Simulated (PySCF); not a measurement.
## Electronic structure of C8H7F3S2Si (SMILES Cc1cc2c([SiH3])c(C(F)(F)F)sc2s1) in real space

The calculation's input:

```
{"job": {"xc": "wB97X-D", "basis": "6-31G*", "kind": "nmr", "pop": true}, "charge": 0, "multiplicity": 1}
C     -4.061477    -0.000439     0.016099
C     -2.617034    -0.346742    -0.014080
C     -1.550183     0.485998     0.038008
C     -0.306136    -0.198660    -0.011382
C      1.066850     0.166271     0.008194
Si     1.729216     1.931992     0.127571
C      1.847999    -0.948686    -0.081053
C      3.329072    -0.970435    -0.084504
F      3.861168    -0.696053     1.126836
F      3.839313    -2.151118    -0.455035
F      3.851764    -0.048817    -0.919689
S      0.980775    -2.463335    -0.176257
C     -0.489340    -1.573136    -0.105135
S     -2.145111    -2.036251    -0.130387
H     -4.182827     1.076656     0.098665
H     -4.552187    -0.477186     0.863985
H     -4.557435    -0.342913    -0.891507
H     -1.634224     1.554876     0.107373
H      2.042329     2.376556    -1.229200
H      0.645786     2.729792     0.704784
H      2.892763     1.948573     1.006244
```

Launched as:

```sh
OMP_NUM_THREADS=1 python ens_run.py task.json out
```

Geometry: GFN2-xTB.

Computed with wB97X-D/6-31G*, SCF density, gas phase, non-relativistic in PySCF 2.14.0.

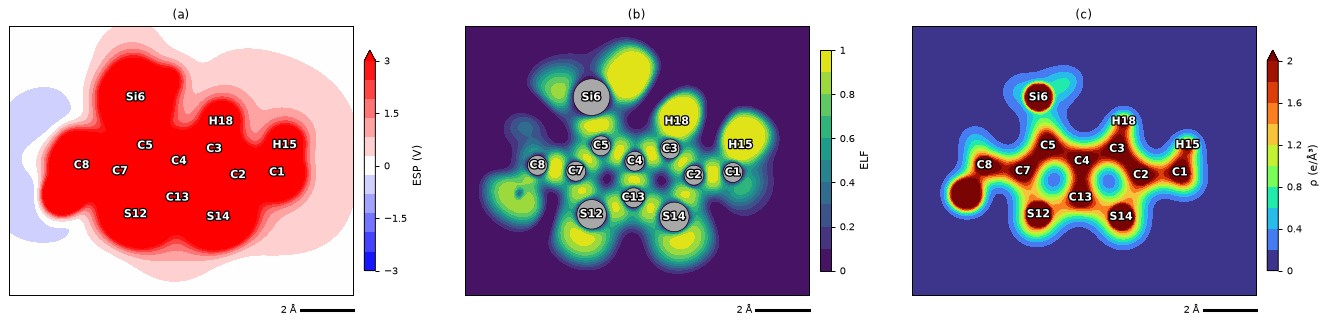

Figure 1. (a) electrostatic potential; (b) ELF; (c) total electron density on the plane of atoms Si6, C5 and C7. Grey discs cover the atomic cores in the ELF map.

Q: What do the fields say about this system?

A:
- Atoms in the plane: C, Si, S and H.
- C–C (1.35 Å): ρ is about 2.2 e/Å³ halfway; the ELF peaks at about 0.95 between the atoms, as expected for a covalent bond.
- C–S (1.72 Å): the density is about 1.4 e/Å³ at the midpoint; the ELF peaks at about 0.90 between the atoms (localised, covalent bonding).
- C–Si (1.89 Å): ρ is about 0.93 e/Å³ halfway; the ELF peaks at about 0.95 between the atoms; localised, covalent bonding.
- C–H (1.07 Å): the density is about 2 e/Å³ at the midpoint; the ELF climbs to about 1 towards the hydrogen, as it does in any bond to H: a covalent bond by its length.
- C–C (1.42 Å): the density is about 2 e/Å³ at the midpoint; the ELF peaks at about 0.95 between the atoms; localised, covalent bonding.
- The ELF also peaks beside S14, S12 and F10, away from the bonds: lone-pair regions.
- In this plane, outside the dense part of the molecule, the potential is most negative (−0.6 V) near F10, which lies off the plane.

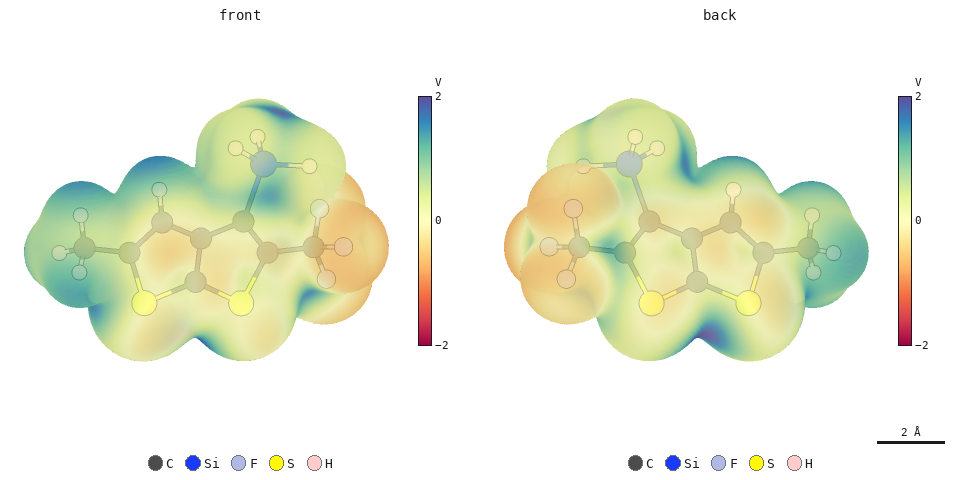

Figure 2. The electrostatic potential painted on the density surface at 0.004 e/bohr³, seen from the front and from behind; the colour scale runs from red (negative) to blue (positive).

Q: Where is the surface potential most negative and most positive?

A: The most negative region (about −0.7 V, or −16 kcal/mol for a unit charge) lies over F9, the most positive (about +1.9 V, or +44 kcal/mol for a unit charge) over Si6, S12, C13 and S14.

Q: How polar is the molecule by this calculation?

A: Its dipole moment is 3.46 D.

The wB97X-D/6-31G* NMR shielding run behind this (21 atoms in its input) needed 2.4 min of wall time on one thread of Arm Neoverse V1, with a peak memory of 1.2 GiB. The host was shared with other jobs, which can slow a run.
